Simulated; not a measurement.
# BaZrO3 (001), ZrO2 faces on Ag(100): work function and capacitance, part 2 of 5

Aim: how a film of BaZrO3 (001), ZrO2 faces changes the work function of Ag(100), and how thick it looks to a field.

Plane-wave DFT, LDA, built-in PAW.

So far, work function, upper face (eV): step 2 (the bare metal) 4.61.

### 3. Film on the metal, relaxed, 16 atoms, units 1

System of this step: 1 unit of BaZrO3 (001), ZrO2 faces on Ag(100). The cell holds 16 atoms: 8 Ag, 2 Zr, 5 O and 1 Ba. Cell: a = 4.190 Å, b = 4.190 Å, c = 30.423 Å, α = 90.0°, β = 90.0°, γ = 90.0°. Regions: metal, 8 atoms (8 Ag); film, 8 atoms (2 Zr, 5 O and 1 Ba). Vacuum lies along c.

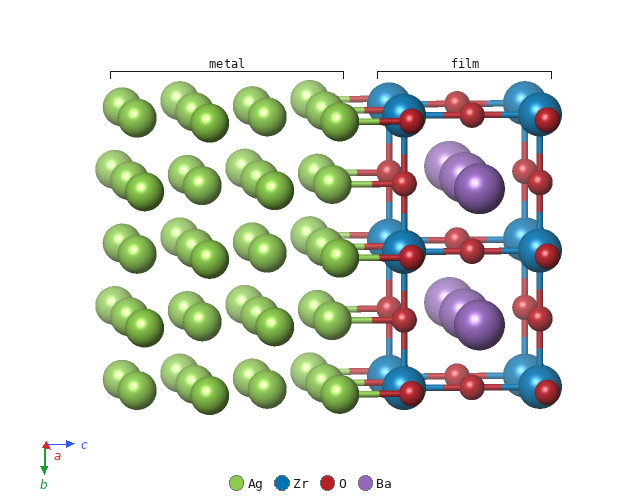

The cell of this step (silver green, zirconium blue, oxygen red, barium purple). 2×2×1 cells are drawn. Some periodic images of atoms are drawn too.

The structure is relaxed first, because levels and dipoles at a surface follow the positions of the outer atoms.

Contents of input.yaml:

```yaml
crystal:
  lattice:
    - [4.19, 0.0, 0.0]
    - [0.0, 4.19, 0.0]
    - [0.0, 0.0, 30.4230816964]
  atoms:
    - { symbol: Ag, position: [0.0, 0.5, 0.2958280193] }
    - { symbol: Ag, position: [0.5, 0.0, 0.2958280193] }
    - { symbol: Ag, position: [0.0, 0.0, 0.3617602147] }
    - { symbol: Ag, position: [0.5, 0.5, 0.3617602147] }
    - { symbol: Ag, position: [0.0, 0.5, 0.42769241] }
    - { symbol: Ag, position: [0.5, 0.0, 0.42769241] }
    - { symbol: Ag, position: [0.0, 0.0, 0.4936246054] }
    - { symbol: Ag, position: [0.5, 0.5, 0.4936246054] }
    - { symbol: Zr, position: [0.5, 0.0, 0.5664476028] }
    - { symbol: O, position: [0.0, 0.0, 0.5664476028] }
    - { symbol: O, position: [0.5, 0.5, 0.5664476028] }
    - { symbol: Ba, position: [0.0, 0.5, 0.6353097917] }
    - { symbol: O, position: [0.5, 0.0, 0.6353097917] }
    - { symbol: Zr, position: [0.5, 0.0, 0.7041719807] }
    - { symbol: O, position: [0.0, 0.0, 0.7041719807] }
    - { symbol: O, position: [0.5, 0.5, 0.7041719807] }
kpoints:
  mp_grid: { grid: [8, 8, 1] }
hamiltonian:
  xc: lda
scf:
  occupations: { method: fermi_dirac, width: 0.1 }
  convergence: { dr2_threshold: 1.0e-09 }
efield:
  axis: 3
  dipole_correction: true
  ramp_position: 0.97
  ramp_width: 0.06
relax:
  f_tol: 0.01
  max_steps: 90
  constraints: [{ sites: [0, 1, 2, 3] }]
output:
  write_potential: true
  write_density: true
  volumetric_format: npy
```

Launch:

```console
$ dft run input.yaml --threads 4 --pin off --max-ram 12288MiB --backend cpu --events-out ev --progress --plain --runs-dir out
```

Numbers of over 12 decimals in the logs are rounded to 6 here.

The program printed:

```text
[...]
Crystal: 16 atoms, lattice volume = 534.111 Å³
Basis set: ecut = 420 eV, 10329 PW (Γ)
Bands: 130, of which v1, the nominal top of the filled ones, is band 108 counted from 1 (107 counted from 0)
Symmetry: 8 space group operations
[...]
k-points: 15 of 64
[...]
SCF iter   1: F=—  HF=-76385.783890 eV  |F-HF|=—  |Δ(HF+E_count)|=         —  Δρ=1.11e-2  dr2=1.56e0  ethr=1.77e-3  p=0.115 e·Å  D=3.89e-2 V/Å  ΔV_dip=-1.18 eV  dr2_dipole=4.78e-1  V_vac-E_F(+/−)=3.28/4.47 eV  ⟨swp⟩=7.2  Hψ=8162  notcnv=0  defer=63
[...]
SCF iter  12: F=-76385.591394 eV  HF=-76385.591394 eV  |F-HF|=2.91e-9  |Δ(HF+E_count)|=   1.63e-8  Δρ=3.24e-7  dr2=4.78e-10  ethr=1.00e-12  p=0.194 e·Å  D=6.56e-2 V/Å  ΔV_dip=-2.00 eV  dr2_dipole=1.53e-12  V_vac-E_F(+/−)=2.72/4.72 eV  ⟨swp⟩=8.0  Hψ=12846  notcnv=0
SCF 1 converged in 12 iterations: F = -76385.591394 eV  dr2 = 4.78e-10
[...]
relax step   1: F+E_penalty+E_count = -76385.59139385 eV  Δ(F+E_penalty+E_count) = +0.000e0 eV  max|allowed force component| = 1.807e0 eV/Å  Δτ_max = 0.0000 Å  (12 SCF iters, accepted)
[...]
SCF iter  15: F=-76385.896316 eV  HF=-76385.896316 eV  |F-HF|=1.46e-11  |Δ(HF+E_count)|=   2.04e-9  Δρ=2.90e-7  dr2=4.70e-10  ethr=1.00e-12  p=0.206 e·Å  D=6.98e-2 V/Å  ΔV_dip=-2.12 eV  dr2_dipole=1.97e-11  V_vac-E_F(+/−)=2.59/4.72 eV  ⟨swp⟩=8.1  Hψ=12390  notcnv=0
SCF 2 converged in 15 iterations: F = -76385.896316 eV  dr2 = 4.70e-10
relax step   2: F+E_penalty+E_count = -76385.89631632 eV  Δ(F+E_penalty+E_count) = -3.049e-1 eV  max|allowed force component| = 1.169e0 eV/Å  Δτ_max = 0.1942 Å  (15 SCF iters, accepted)
SCF iter   1: F=—  HF=-76386.132516 eV  |F-HF|=—  |Δ(HF+E_count)|=         —  Δρ=6.27e-3  dr2=4.76e-1  ethr=2.58e-3  p=0.206 e·Å  D=6.98e-2 V/Å  ΔV_dip=-2.12 eV  dr2_dipole=9.88e-2  V_vac-E_F(+/−)=2.62/4.74 eV  ⟨swp⟩=5.5  Hψ=6059  notcnv=0  defer=45
[...]
SCF iter  12: F=-76386.023473 eV  HF=-76386.023473 eV  |F-HF|=3.93e-10  |Δ(HF+E_count)|=   3.29e-9  Δρ=3.39e-7  dr2=4.15e-10  ethr=1.00e-12  p=0.107 e·Å  D=3.61e-2 V/Å  ΔV_dip=-1.10 eV  dr2_dipole=1.55e-11  V_vac-E_F(+/−)=3.62/4.72 eV  ⟨swp⟩=6.3  Hψ=13418  notcnv=0
SCF 3 converged in 12 iterations: F = -76386.023473 eV  dr2 = 4.15e-10
relax step   3: F+E_penalty+E_count = -76386.02347282 eV  Δ(F+E_penalty+E_count) = -1.272e-1 eV  max|allowed force component| = 1.571e0 eV/Å  Δτ_max = 0.1946 Å  (12 SCF iters, accepted)
[...]
relax step   4: F+E_penalty+E_count = -76386.09322233 eV  Δ(F+E_penalty+E_count) = -6.975e-2 eV  max|allowed force component| = 3.642e-1 eV/Å  Δτ_max = 0.1651 Å  (17 SCF iters, accepted)
[...]
relax step   5: F+E_penalty+E_count = -76386.09728569 eV  Δ(F+E_penalty+E_count) = -4.063e-3 eV  max|allowed force component| = 5.280e-2 eV/Å  Δτ_max = 0.0407 Å  (10 SCF iters, accepted)
[...]
relax step   6: F+E_penalty+E_count = -76386.09721800 eV  Δ(F+E_penalty+E_count) = +6.769e-5 eV  max|allowed force component| = 9.846e-2 eV/Å  Δτ_max = 0.0061 Å  (9 SCF iters, rejected (line search))
SCF iter   1: F=—  HF=-76386.097603 eV  |F-HF|=—  |Δ(HF+E_count)|=         —  Δρ=2.06e-4  dr2=9.46e-4  ethr=4.92e-6  p=0.140 e·Å  D=4.76e-2 V/Å  ΔV_dip=-1.45 eV  dr2_dipole=1.91e-4  V_vac-E_F(+/−)=3.30/4.74 eV  ⟨swp⟩=2.1  Hψ=3299  notcnv=0  defer=131
[...]
SCF iter   8: F=-76386.097495 eV  HF=-76386.097495 eV  |F-HF|=1.95e-8  |Δ(HF+E_count)|=   5.81e-8  Δρ=5.60e-7  dr2=8.79e-10  ethr=1.00e-12  p=0.138 e·Å  D=4.69e-2 V/Å  ΔV_dip=-1.43 eV  dr2_dipole=1.03e-11  V_vac-E_F(+/−)=3.32/4.74 eV  ⟨swp⟩=6.9  Hψ=13889  notcnv=0
SCF 7 converged in 8 iterations: F = -76386.097495 eV  dr2 = 8.79e-10
relax step   7: F+E_penalty+E_count = -76386.09749473 eV  Δ(F+E_penalty+E_count) = -2.090e-4 eV  max|allowed force component| = 6.934e-3 eV/Å  Δτ_max = 0.0030 Å  (8 SCF iters, accepted)
NSCF: frozen V_eff on 15 k-points
[...]
SCF converged after 8 iterations
Free energy (F): -76386.097495 eV
[...]
Internal energy: -76386.016470 eV  (E = F + TS)
E sigma→0 (E₀):  -76386.056982 eV
Entropy (-TS):   -0.081025 eV (-5.064 meV/atom)
Fermi energy:    4.532755 eV
Dipole field:    D = 0.046873 V/Å  (p = 0.138353 e·Å, saw-weighted, corrected)
Work function:   Φ+ = 3.3155 eV   Φ− = 4.7415 eV
[...]
--- Forces (eV/Å), atoms counted from 1 ---
  atom   1  Ag     0.00000000     0.00000000     0.57120450
  atom   2  Ag     0.00000000    -0.00000000     0.62314808
  atom   3  Ag    -0.00000000     0.00000000    -0.59297644
  atom   4  Ag    -0.00000000     0.00000000    -0.59297644
  atom   5  Ag    -0.00000000     0.00000000    -0.00013948
  atom   6  Ag    -0.00000000    -0.00000000    -0.00353622
  atom   7  Ag     0.00000000     0.00000000     0.00216753
  atom   8  Ag    -0.00000000     0.00000000     0.00216753
  atom   9  Zr     0.00000000     0.00000000     0.00312640
  atom  10  O     -0.00000000     0.00000000    -0.00472512
  atom  11  O      0.00000000     0.00000000    -0.00472512
  atom  12  Ba    -0.00000000    -0.00000000    -0.00693406
  atom  13  O     -0.00000000     0.00000000    -0.00138101
  atom  14  Zr    -0.00000000     0.00000000    -0.00074036
  atom  15  O      0.00000000    -0.00000000     0.00298506
  atom  16  O     -0.00000000     0.00000000     0.00298506
  max |Σ_I F_I| component: 3.50e-4 eV/Å
--- Band table (eV; the first three rows and the last of 15) ---
  k-point 0: bands = [... 104 lower, 2.4255, 2.4255, 2.9479, 5.1880, 5.2981, 5.2981, 5.6458, 5.9657, ... 18 higher]
  k-point 1: bands = [... 104 lower, 2.1305, 2.3091, 3.1435, 5.0996, 5.3875, 5.4132, 5.9861, 6.1444, ... 18 higher]
  k-point 2: bands = [... 104 lower, 2.0127, 2.1299, 3.6004, 3.8596, 5.5471, 5.6013, 5.9146, 6.7123, ... 18 higher]
  k-point 14: bands = [... 104 lower, 3.5585, 3.7246, 3.7246, 3.8626, 3.9920, 4.6059, 4.6942, 4.6942, ... 18 higher]
--- Relaxed structure (7 steps of the walk, 6 accepted, 0 SCFs on fresh bases) ---
  F+E_penalty+E_count = -76386.09749473 eV   max|allowed force component| = 6.934e-3 eV/Å
  atoms:
    - { symbol: Ag, position: [0.0, 0.500000, 0.2958280193] }
    - { symbol: Ag, position: [0.500000, 0.0, 0.2958280193] }
    - { symbol: Ag, position: [0.0, 0.0, 0.3617602147] }
    - { symbol: Ag, position: [0.500000, 0.500000, 0.3617602147] }
    - { symbol: Ag, position: [-6.898185476935728e-18, 0.500000, 0.422803] }
    - { symbol: Ag, position: [0.500000, 0, 0.423919] }
    - { symbol: Ag, position: [-1.3917882262488725e-17, 0, 0.483759] }
    - { symbol: Ag, position: [0.500000, 0.500000, 0.483759] }
    - { symbol: Zr, position: [0.500000, 0, 0.558454] }
    - { symbol: O, position: [-6.828073933927207e-18, 0, 0.561607] }
    - { symbol: O, position: [0.500000, 0.500000, 0.561607] }
    - { symbol: Ba, position: [-1.2333675219806917e-17, 0.500000, 0.626567] }
    - { symbol: O, position: [0.500000, 0, 0.624766] }
    - { symbol: Zr, position: [0.500000, 0, 0.689068] }
    - { symbol: O, position: [-2.1120786914899363e-17, 0, 0.689200] }
    - { symbol: O, position: [0.500000, 0.500000, 0.689200] }
```

Elapsed: 5.2 min, on 4 threads of Arm Neoverse V1, shared host; peak memory 2.1 GiB.

The steps of the relaxation:

```tsv
step	energy less that of the first step (eV)	largest force component (eV/Å)
1	0.0000	1.8075
2	-0.3049	1.1688
3	-0.4321	1.5715
4	-0.5018	0.3642
5	-0.5059	0.0528
6	-0.5058	0.0985
7	-0.5061	0.0069
```

Relaxation step 6 was tried and not accepted.

Forces are held to the 8 operations that the run works with; a distortion that breaks them can't arise in this run.

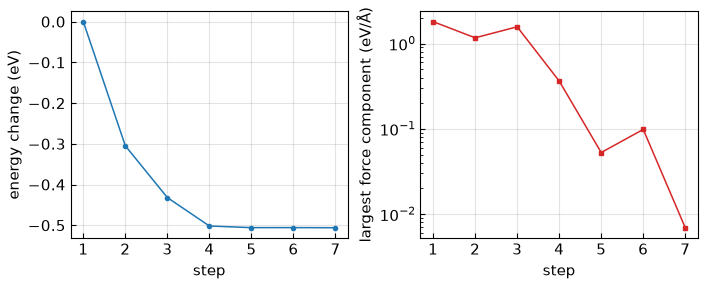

Energy and largest force along the relaxation.

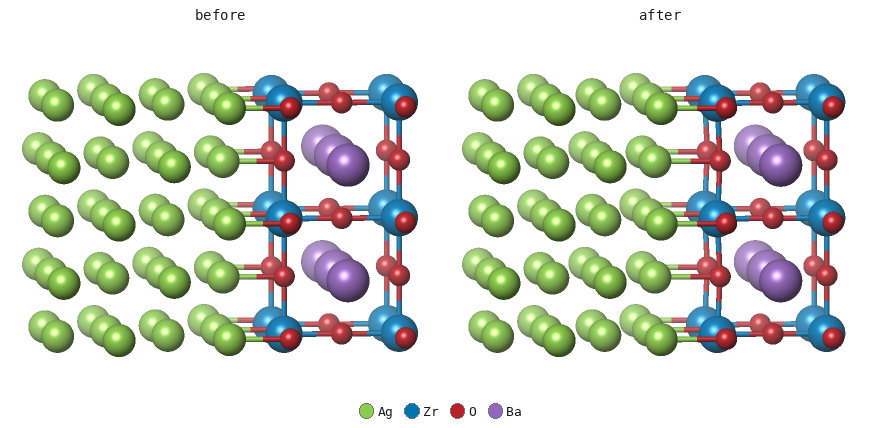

Before and after, at one scale.

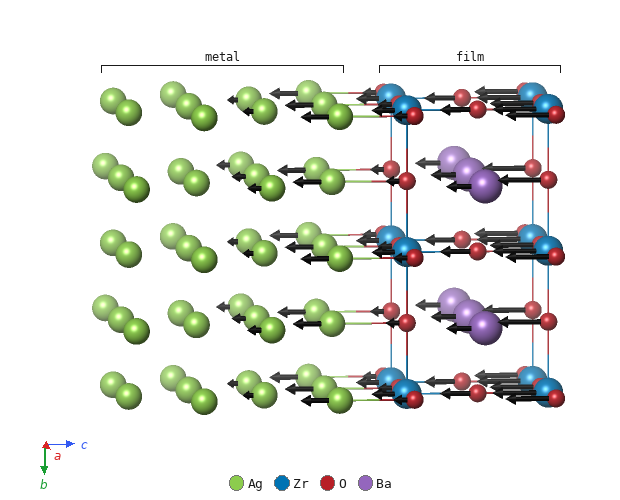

Displacements in the relaxation, exaggerated; the longest in the cell stands for 0.46 Å. 2×2×1 cells are drawn. Some periodic images of atoms are drawn too.

The atoms that moved most (Å):

```tsv
atom	dx	dy	dz	length
Zr14	0.000	0.000	-0.459	0.459
O15	0.000	0.000	-0.455	0.455
O16	0.000	0.000	-0.455	0.455
O13	0.000	0.000	-0.321	0.321
Ag7	0.000	0.000	-0.300	0.300
Ag8	0.000	0.000	-0.300	0.300
Ba12	0.000	0.000	-0.266	0.266
Zr9	0.000	0.000	-0.243	0.243
```

The relaxed structure:

```cif
data_structure
_symmetry_space_group_name_H-M 'P 1'
_symmetry_Int_Tables_number 1
_cell_length_a 4.1900
_cell_length_b 4.1900
_cell_length_c 30.4231
_cell_angle_alpha 90.000
_cell_angle_beta 90.000
_cell_angle_gamma 90.000
_cell_volume 534.11
loop_
_atom_site_label
_atom_site_type_symbol
_atom_site_fract_x
_atom_site_fract_y
_atom_site_fract_z
_atom_site_occupancy
Ag1 Ag 0.00000 0.50000 0.29583 1
Ag2 Ag 0.50000 0.00000 0.29583 1
Ag3 Ag 0.00000 0.00000 0.36176 1
Ag4 Ag 0.50000 0.50000 0.36176 1
Ag5 Ag 0.00000 0.50000 0.42280 1
Ag6 Ag 0.50000 0.00000 0.42392 1
Ag7 Ag 0.00000 0.00000 0.48376 1
Ag8 Ag 0.50000 0.50000 0.48376 1
Zr9 Zr 0.50000 0.00000 0.55845 1
O10 O 0.00000 0.00000 0.56161 1
O11 O 0.50000 0.50000 0.56161 1
Ba12 Ba 0.00000 0.50000 0.62657 1
O13 O 0.50000 0.00000 0.62477 1
Zr14 Zr 0.50000 0.00000 0.68907 1
O15 O 0.00000 0.00000 0.68920 1
O16 O 0.50000 0.50000 0.68920 1
```

Numbers from this step:

| Quantity | Value |
| --- | --- |
| energy at zero smearing | -76386.0570 eV |
| work function, upper face | 3.316 eV |
| work function, lower face | 4.742 eV |
| dipole along the normal | 0.1384 e·Å |
| step between the vacuum levels | -1.426 eV |

Running mean over 2.006 and then 4.19 Å of the planar mean; the ramp of the sawtooth is left out. The electron's electrostatic potential energy less the Fermi level by z:

```tsv
z (Å)	electron's electrostatic potential energy less the Fermi level (eV)
4	4.74
6	3.99
8	-0.395
10	-4.93
12	-6.01
14	-5.75
16	-5.99
18	-6.52
20	-6.20
22	-1.89
24	2.75
26	3.31
```

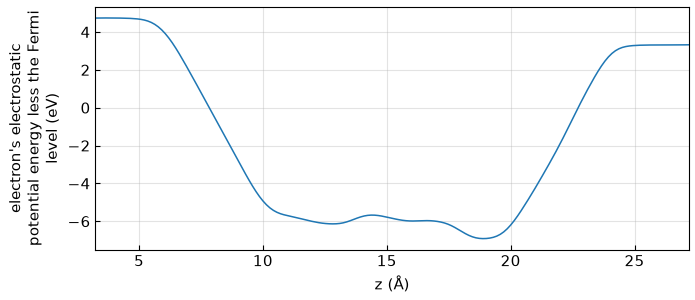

Electron's electrostatic potential energy less the Fermi level, plotted against z.

The relaxation took 7 steps and lowered the energy by 0.51 eV; the largest force on the free atoms ends at 0.0069 eV/Å.

The work function is now 3.32 eV, -1.29 eV from the bare metal.

### 4. Single point, 16 atoms, units 1, field 0.1 V/Å

A sawtooth potential applies the field, turning back in the middle of the vacuum. With the dipole correction the typed value is the field outside the slab. The induced dipole is small, so the SCF threshold is tight.

Contents of input.yaml:

```yaml
crystal:
  lattice:
    - [4.19, 0.0, 0.0]
    - [0.0, 4.19, 0.0]
    - [0.0, 0.0, 30.4230816964]
  atoms:
    - { symbol: Ag, position: [0.0, 0.5, 0.2958280193] }
    - { symbol: Ag, position: [0.5, 0.0, 0.2958280193] }
    - { symbol: Ag, position: [0.0, 0.0, 0.3617602147] }
    - { symbol: Ag, position: [0.5, 0.5, 0.3617602147] }
    - { symbol: Ag, position: [0.0, 0.5, 0.4228025389] }
    - { symbol: Ag, position: [0.5, 0.0, 0.4239189898] }
    - { symbol: Ag, position: [0.0, 0.0, 0.4837587283] }
    - { symbol: Ag, position: [0.5, 0.5, 0.4837587283] }
    - { symbol: Zr, position: [0.5, 0.0, 0.5584541911] }
    - { symbol: O, position: [0.0, 0.0, 0.5616074312] }
    - { symbol: O, position: [0.5, 0.5, 0.5616074312] }
    - { symbol: Ba, position: [0.0, 0.5, 0.626566901] }
    - { symbol: O, position: [0.5, 0.0, 0.6247664443] }
    - { symbol: Zr, position: [0.5, 0.0, 0.6890683286] }
    - { symbol: O, position: [0.0, 0.0, 0.6892002283] }
    - { symbol: O, position: [0.5, 0.5, 0.6892002283] }
kpoints:
  mp_grid: { grid: [8, 8, 1] }
hamiltonian:
  xc: lda
scf:
  occupations: { method: fermi_dirac, width: 0.1 }
  convergence: { dr2_threshold: 1.0e-10 }
efield:
  axis: 3
  dipole_correction: true
  ramp_position: 0.9668
  ramp_width: 0.0611
  amplitude: 0.1
output:
  write_potential: true
  write_density: true
  volumetric_format: npy
```

The program printed:

```text
[...]
Crystal: 16 atoms, lattice volume = 534.111 Å³
Basis set: ecut = 420 eV, 10329 PW (Γ)
Bands: 130, of which v1, the nominal top of the filled ones, is band 108 counted from 1 (107 counted from 0)
Symmetry: 8 space group operations
[...]
k-points: 15 of 64
[...]
SCF iter   1: F=—  HF=-76402.065491 eV  |F-HF|=—  |Δ(HF+E_count)|=         —  Δρ=9.07e-2  dr2=1.23e2  ethr=3.10e-3  p=0.144 e·Å  D=4.87e-2 V/Å  ΔV_dip=-1.48 eV  dr2_dipole=3.18e1  V_vac-E_F(+/−)=6.46/5.16 eV  ⟨swp⟩=10.3  Hψ=9444  notcnv=0  defer=22
[...]
SCF iter  18: F=-76386.117944 eV  HF=-76386.117944 eV  |F-HF|=5.82e-11  |Δ(HF+E_count)|=  1.46e-10  Δρ=4.02e-8  dr2=6.30e-12  ethr=1.00e-12  p=0.271 e·Å  D=9.17e-2 V/Å  ΔV_dip=-2.79 eV  dr2_dipole=1.28e-13  V_vac-E_F(+/−)=4.07/4.08 eV  ⟨swp⟩=17.4  Hψ=9059  notcnv=0
SCF 1 converged in 18 iterations: F = -76386.117944 eV  dr2 = 6.30e-12
[...]
SCF converged after 18 iterations
Free energy (F): -76386.117944 eV
[...]
Internal energy: -76386.037051 eV  (E = F + TS)
E sigma→0 (E₀):  -76386.077498 eV
Entropy (-TS):   -0.080893 eV (-5.056 meV/atom)
Fermi energy:    4.471917 eV
Dipole field:    D = 0.091685 V/Å  (p = 0.270625 e·Å, saw-weighted, corrected)
Work function:   not extracted (applied field tilts the vacuum); planar V_es + V_field profile in the machine report
[...]
--- Band table (eV; the first three rows and the last of 15) ---
  k-point 0: bands = [... 104 lower, 2.4604, 2.4604, 2.8887, 5.1184, 5.2712, 5.2712, 5.6312, 5.9832, ... 18 higher]
  k-point 1: bands = [... 104 lower, 2.1510, 2.3439, 3.0837, 5.0508, 5.3199, 5.3916, 5.9688, 6.1270, ... 18 higher]
  k-point 2: bands = [... 104 lower, 1.9997, 2.1641, 3.5399, 3.8004, 5.4893, 5.5879, 5.8515, 6.7448, ... 18 higher]
  k-point 14: bands = [... 104 lower, 3.5032, 3.6648, 3.6648, 3.8009, 3.9305, 4.5489, 4.6283, 4.6283, ... 18 higher]
```

The job ended after 83 s (4 threads; peak memory 2.2 GiB).

Numbers from this step:

```
energy at zero smearing : -76386.0775 eV
dipole along the normal : 0.2706 e·Å
```

The dipole is 0.271 e·Å.

### 5. Single point, 16 atoms, units 1, field -0.1 V/Å

input.yaml: that of step 4 with these lines changed.

```diff
@@ -34,3 +34,3 @@
   ramp_width: 0.0611
-  amplitude: 0.1
+  amplitude: -0.1
 output:
```

The program printed:

```text
[...]
Crystal: 16 atoms, lattice volume = 534.111 Å³
Basis set: ecut = 420 eV, 10329 PW (Γ)
Bands: 130, of which v1, the nominal top of the filled ones, is band 108 counted from 1 (107 counted from 0)
Symmetry: 8 space group operations
[...]
k-points: 15 of 64
[...]
SCF iter   1: F=—  HF=-76402.019674 eV  |F-HF|=—  |Δ(HF+E_count)|=         —  Δρ=9.06e-2  dr2=1.23e2  ethr=3.10e-3  p=-0.144 e·Å  D=-4.87e-2 V/Å  ΔV_dip=1.48 eV  dr2_dipole=3.16e1  V_vac-E_F(+/−)=5.16/6.47 eV  ⟨swp⟩=10.1  Hψ=9354  notcnv=0  defer=21
[...]
SCF iter  18: F=-76386.090272 eV  HF=-76386.090272 eV  |F-HF|=4.80e-10  |Δ(HF+E_count)|=  1.16e-10  Δρ=9.26e-8  dr2=5.10e-11  ethr=1.00e-12  p=0.006 e·Å  D=2.06e-3 V/Å  ΔV_dip=-0.06 eV  dr2_dipole=3.40e-13  V_vac-E_F(+/−)=2.49/5.34 eV  ⟨swp⟩=18.1  Hψ=9353  notcnv=0
SCF 1 converged in 18 iterations: F = -76386.090272 eV  dr2 = 5.10e-11
[...]
SCF converged after 18 iterations
Free energy (F): -76386.090272 eV
[...]
Internal energy: -76386.009097 eV  (E = F + TS)
E sigma→0 (E₀):  -76386.049684 eV
Entropy (-TS):   -0.081175 eV (-5.073 meV/atom)
Fermi energy:    4.584708 eV
Dipole field:    D = 0.002063 V/Å  (p = 0.006090 e·Å, saw-weighted, corrected)
Work function:   not extracted (applied field tilts the vacuum); planar V_es + V_field profile in the machine report
[...]
--- Band table (eV; the first three rows and the last of 15) ---
  k-point 0: bands = [... 104 lower, 2.3829, 2.3829, 2.9983, 5.2462, 5.3148, 5.3148, 5.6474, 5.9443, ... 18 higher]
  k-point 1: bands = [... 104 lower, 2.1427, 2.2669, 3.1944, 5.1388, 5.4246, 5.4436, 5.9907, 6.1475, ... 18 higher]
  k-point 2: bands = [... 104 lower, 2.0439, 2.0887, 3.6520, 3.9100, 5.5959, 5.6046, 5.9641, 6.6215, ... 18 higher]
  k-point 14: bands = [... 104 lower, 3.6049, 3.7756, 3.7756, 3.9155, 4.0446, 4.6541, 4.7514, 4.7514, ... 18 higher]
```

Elapsed: 84 s, on 4 threads; peak memory 2.2 GiB.

This step gave:

| Item | Value |
| --- | --- |
| energy at zero smearing | -76386.0497 eV |
| dipole along the normal | 0.006090 e·Å |

The dipole is 0.00609 e·Å.

(Continued in part 3 of 5.)

[Logs are printed without paths, hosts, clocks, repeated set-up lines and the standing remarks that a program may print on its own settings, such as how far it seeks lower states.]

[Hosts, paths, dates, database ids (printed as entryN), source tags and the programs' standing remarks are cut or masked in the printed files.]

[Maps of the electrostatic potential energy from the program leave out the sawtooth potential of an applied field or a dipole correction, so their vacuum need not be flat; planar profiles and work functions include it.]
